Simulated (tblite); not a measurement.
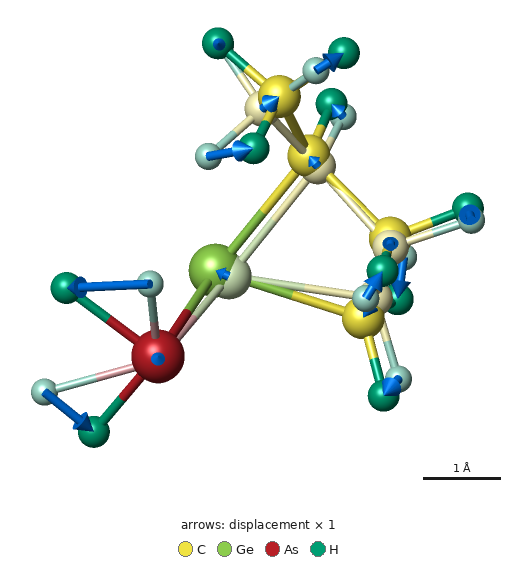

A relaxation of C4H10AsGe (multiplicity 2). The starting structure is drawn faded, the final one solid; blue arrows show the displacements, at their true length. The two geometries are superimposed by the best rigid fit.

The picture is a ball-and-stick view, seen at a tilt.

Theory: GFN2-xTB geometry optimisation, gas phase (tblite 0.8.0). 

Q: Which element moves most?

A: Hydrogen: up to 1.44 Å, against 0.34 Å for carbon.

Q: What happened in the run?

A: After 134 geometry steps the energy has fallen by 169.7 kJ/mol. The atom that moves furthest after the best rigid fit is an H atom (1.44 Å). By element the largest moves are H 1.44 Å, C 0.34 Å, Ge 0.19 Å, As 0.17 Å. Some distances before and after: C–C 2.087 → 2.402 Å, C–Ge 1.968 → 2.063 Å, C–Ge 1.949 → 2.042 Å, As–Ge 2.402 → 2.487 Å. Bond angles that change, for instance: Ge–As–H 110.2° → 92.4°, H–As–H 105.4° → 89.3°, Ge–As–H 108.3° → 93.0°. Among other motions, torsion angles change about As–Ge by about 50°. Cost: 0.77 s on 1 thread of Arm Neoverse V2, on a shared host.
